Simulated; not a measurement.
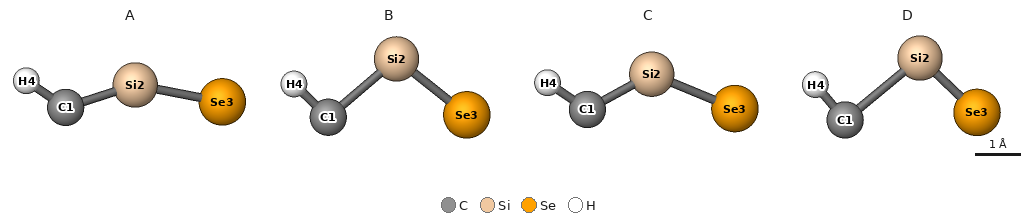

4 geometries from one relaxation of CHSeSi (multiplicity 2), in shuffled order. The picture is a ball-and-stick view, seen from a free direction.

All numbers below come from UKS PBE-D4/def2-SVP. (force threshold 0.03 eV/Å; at most 250 steps)

### Order the frames from highest to lowest energy.

D, B, C, A. They are steps 0, 1, 3, 7, at +3.715 eV, +1.540 eV, +0.197 eV relative to the last. After 6 accepted moves (7 points after the start) the energy has fallen by 3.715 eV. The largest force component goes from 10 to 0.027 eV/Å. The line search rejected the trial step at point 5 of the run, counted from 0. The largest move after the best rigid fit is that of Si2, 0.63 Å. By element the largest moves are Si 0.63 Å, Se 0.58 Å, H 0.30 Å, C 0.29 Å. Near-neighbour distances that change, for instance: C1–Si2 2.259 → 1.728 Å, Si2–Se3 1.818 → 2.100 Å, C1–H4 1.060 → 1.106 Å. Among the angles between lasting bonds that change: C1–Si2–Se3 100.0° → 152.6°, Si2–C1–H4 93.7° → 130.3°.

Timing: a run of the calculation behind this (4 atoms in its input) needed 27 s on 2 threads of Intel Xeon Platinum 8259CL. The command was `dft run in.yaml --threads 2 --pin off --events-out ev --progress --plain --max-ram 4352MiB`. The host was shared with other jobs. The program was a development build.
